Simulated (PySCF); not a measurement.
**NMR shielding calculation of IBr**

The run: NMR shielding calculation of IBr. Method and program: PBE0/pcJ-1 Br:dyall-v2z I:dyall-v2z GIAO NMR shielding, spin-free X2C, Gaussian nuclei, gas phase (PySCF 2.14.0).

The geometry comes from this level: PBE0-D3(BJ)/def2-SVP. It belongs to a series of runs on one base structure; here: no spin-orbit coupling. Figures and captions count atoms from 1; the log counts them from 0 in places.

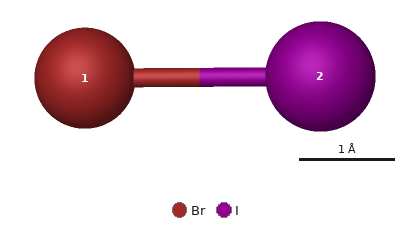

Fig. 1: The structure (ball-and-stick view, seen on its broad side; atoms are numbered from 1 in the order of the input).

Input file:
```
{"job": {"kind": "hnmr", "xc": "PBE0", "basis": {"default": "pcJ-1", "Br": "dyall-v2z", "I": "dyall-v2z"}, "rel": "sf"}, "charge": 0, "multiplicity": 1}
Br     1.252045    -0.068890     0.023266
I     -1.235300     0.043441    -0.032512
```

The first line tells a small driver script what to run in PySCF; the rest is the geometry in Å.

Hardware: 1 CPU thread, shared host.

Command:
```bash
OMP_NUM_THREADS=1 python <driver script> task.json out
```

Output:
```
spin-free SCF
coarse grid: 15360 points
cycle   1  E = -9721.3524441209  dE = -2.746e-01  |g| = 2.977e-01  |ddm| = 1.674e+00
cycle   2  E = -9721.3535046180  dE = -1.060e-03  |g| = 9.195e-02  |ddm| = 2.094e-01
cycle   3  E = -9721.3539425906  dE = -4.380e-04  |g| = 7.796e-02  |ddm| = 2.052e-01
cycle   4  E = -9721.3556976626  dE = -1.755e-03  |g| = 2.781e-02  |ddm| = 1.146e-01
cycle   5  E = -9721.3557644000  dE = -6.674e-05  |g| = 1.623e-03  |ddm| = 1.812e-02
cycle   6  E = -9721.3557647263  dE = -3.263e-07  |g| = 7.063e-04  |ddm| = 1.866e-03
final grid: 27120 points
cycle   7  E = -9721.3566347541  dE = -3.847e-06  |g| = 3.539e-03  |ddm| = 1.213e-03
cycle   8  E = -9721.3566346518  dE =  1.023e-07  |g| = 1.171e-03  |ddm| = 1.629e-03
cycle   9  E = -9721.3566345990  dE =  5.273e-08  |g| = 1.277e-03  |ddm| = 2.092e-03
cycle  10  E = -9721.3566348441  dE = -2.451e-07  |g| = 1.095e-04  |ddm| = 1.163e-03
cycle  11  E = -9721.3566348449  dE = -7.440e-10  |g| = 4.429e-06  |ddm| = 7.122e-05
converged SCF energy = -9721.3566348449
check of the scalar solution
cycle   1  E = -9721.3566348449  dE = -9.721e+03  |FDS-SDF| = 4.429e-06
cycle   2  E = -9721.3566348449  dE = -9.095e-12  |FDS-SDF| = 5.513e-06
converged, E = -9721.3566348449

Field gradients (au) and densities at the nuclei (bohr^-3)
atom        Vxx        Vyy        Vzz        centre      nuclear mean
  0 Br    -5.2821    -5.2824    10.5645      40815.018      40755.263
  1 I     -8.9360    -8.9364    17.8724     245866.265     238060.064
without picture change
  0 Br                          10.9253                     66243.146
  1 I                           19.4801                    537997.342

Core orbital energies (eV)
atom   shell        mean    spread
  0 Br 1s       -13365.686   0.000
  0 Br 2s        -1754.856   0.000
  0 Br 3s         -247.824   0.000
  0 Br 4s          -22.776   0.000
  0 Br 2p        -1546.615   0.139
  0 Br 3p         -181.441   0.468
  0 Br 3d          -71.528   0.512
  1 I  1s       -33021.736   0.000
  1 I  2s        -5127.656   0.000
  1 I  3s        -1046.348   0.000
  1 I  4s         -188.698   0.000
  1 I  5s          -20.228   0.000
  1 I  2p        -4604.202   0.082
  1 I  3p         -875.207   0.236
  1 I  4p         -134.316   0.583
  1 I  3d         -617.282   0.226
  1 I  4d          -54.009   0.697

Shielding tensors (ppm)
atom      isotropic    diamagn.    paramagn.     s11        s22        s33       span
  0 Br     2715.16     3135.04     -419.88    2479.93    2479.94    3185.61     705.68
  1 I      1627.29     5557.10    -3929.81    -419.76    -419.75    5721.40    6141.16
```

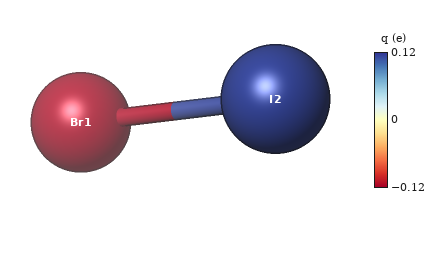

Fig. 2: Mulliken charges, as the colour of each atom (ball-and-stick view, seen at a tilt; atoms are numbered from 1 in the order of the input). By element: Br −0.11 and I +0.11 e.

Summary:

```tsv
quantity	value
outcome	converged
total energy	−9721.356635 hartree
HOMO	−7.64 eV
LUMO	−3.77 eV
dipole moment	0.78 D
isotropic shielding, Br	2715.2 ppm
isotropic shielding, I	1627.3 ppm
wall time	18 s
peak memory	0.88 GiB
```

Hardware: one thread of Arm Neoverse V2. The machine was shared with other jobs.
